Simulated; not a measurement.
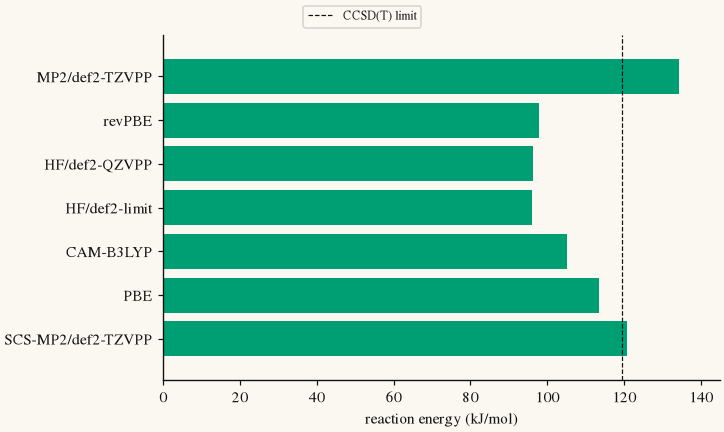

Electronic reaction energy of GeSiH₄ClF ([F][GeH2][SiH2]Cl) → GeHF ([F][GeH]) [singlet] + SiH₃Cl ([SiH3]Cl) (SMILES in brackets) at several levels (functionals in def2-TZVPP unless a basis is named), isolated molecules at PBE0-D4 triple-zeta geometries, minima by their frequencies, no zero-point or thermal terms. The line is frozen-core CCSD(T) at the basis limit (MP2 extrapolated from triple and quadruple zeta, plus CCSD(T) less MP2 in a smaller set). The distance of MP2/def2-TZVPP and SCS-MP2/def2-TZVPP to the limit includes basis error. The limit lies 5.6 kJ/mol from CCSD(T)/def2-TZVPP, so the line itself is uncertain by a part of that.

What range do the values span, the line included?

From 96.0 kJ/mol (HF/def2-limit) to 134.3 kJ/mol (MP2/def2-TZVPP).

Give the values.

```
             level  kJ/mol  less CCSD(T) limit
    MP2/def2-TZVPP   134.3                14.8
            revPBE    97.9               −21.7
     HF/def2-QZVPP    96.2               −23.3
     HF/def2-limit    96.0               −23.5
         CAM-B3LYP   105.0               −14.5
               PBE   113.5                −6.1
SCS-MP2/def2-TZVPP   120.7                 1.2
     CCSD(T) limit   119.6                 0.0
```

Known limits of this run: no scalar relativity up to krypton; outer-core shells are correlated without core-valence functions, which makes the correlated values less sure; one conformer of each flexible molecule.
